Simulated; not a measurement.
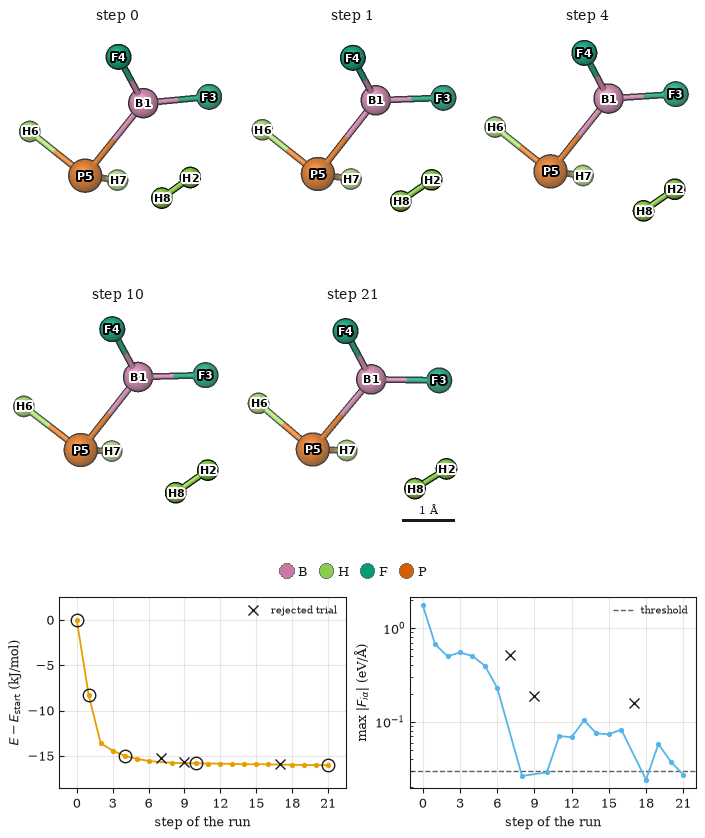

Frames of a relaxation of BPH4F2, marked on the history of the run. Style: ball-and-stick. Shown from a free direction.

The run was meant to prepare an end point of a later path (reaction) calculation, from a guessed geometry; whether the relaxed structure still is that end point isn't judged here.

Level of theory: RKS PBE0/def2-SVP. Settings: no spin polarisation; force threshold 0.03 eV/Å; at most 50 steps.

Q: Describe the path.

A: The atom that moves furthest after the best rigid fit is H8 (0.88 Å). By element the largest moves are H 0.88 Å, P 0.31 Å, F 0.28 Å, B 0.21 Å. Near-neighbour distances that change, for instance: H2–H8 0.719 → 0.762 Å, B1–P5 1.915 → 1.922 Å. The energy falls by 16.0 kJ/mol in 18 accepted moves (21 points after the start). The largest force component goes from 1.8 to 0.027 eV/Å. The line search rejected the trial steps at points 7, 9, 17 of the run, counted from 0. The forces were under the threshold at step 8 (counted from 0), but the run went on from there. The run took 33 s on 1 thread of AMD EPYC 9R45 96-Core Processor (Zen 5), on a shared host, peak memory 0.17 GiB. From step 0 to 1: H2 moves most (0.20 Å), energy −8.32 kJ/mol. From step 1 to 4: H8 moves most (0.38 Å), energy −6.67 kJ/mol. From step 4 to 10: H8 moves most (0.15 Å), energy −0.83 kJ/mol. From step 10 to 21: H8 moves most (0.21 Å), energy −0.21 kJ/mol.

```csv
step,"E − E(0), kJ/mol","largest force component, eV/Å",note
0,0.00,1.7501,
1,-8.32,0.6701,
2,-13.60,0.5012,
3,-14.42,0.5506,
4,-14.99,0.5040,
5,-15.32,0.3975,
6,-15.56,0.2304,
7,-15.21,0.5221,rejected
8,-15.78,0.0263,
9,-15.68,0.1872,rejected
10,-15.82,0.0288,
11,-15.84,0.0704,
12,-15.86,0.0682,
13,-15.89,0.1037,
14,-15.92,0.0751,
15,-15.92,0.0735,
16,-15.93,0.0826,
17,-15.91,0.1596,rejected
18,-15.98,0.0240,
19,-16.00,0.0578,
20,-16.01,0.0374,
21,-16.03,0.0273,
```

Limits of the set-up: the start holds two separate molecules, 2.4 Å apart at their closest, whose relative position is a soft coordinate and is computed without a dispersion correction.
